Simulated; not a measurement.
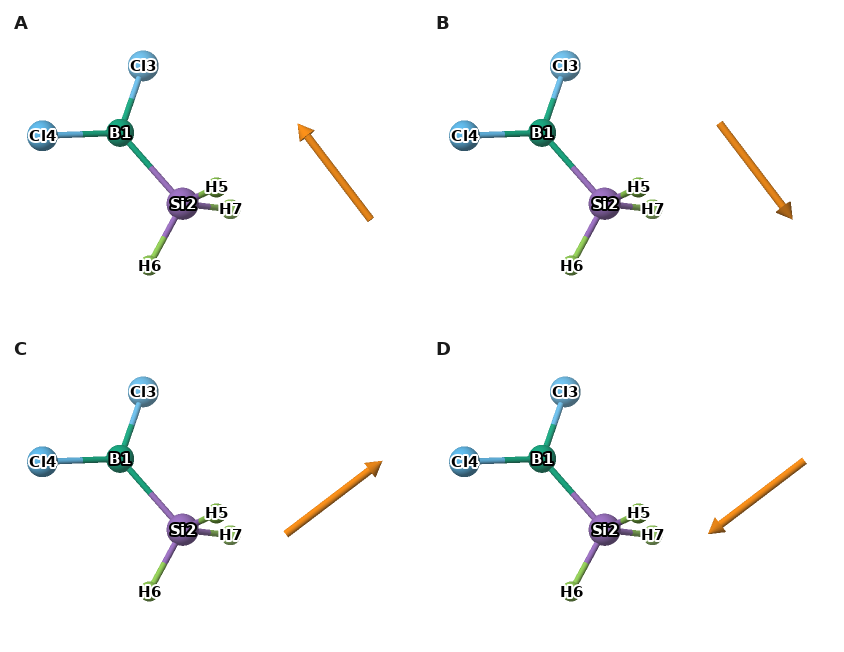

The same molecule four times, each with an arrow. The geometry was computed by an optimisation with PBE0-D4/def2-TZVP. Properties computed with RKS PBE0-D4/def2-TZVP.

**Which arrow points along the dipole moment, from the negative to the positive end?**

B. The dipole moment is 0.40 D; it points from the side of Cl3, Cl4 to the side of H6, H7 (the outermost atoms at the two ends).

The PBE0-D4/def2-TZVP vibrational analysis behind this (7 atoms in its input) took 59 s (wall time) on 4 threads (processor not recorded). The program was a development build.
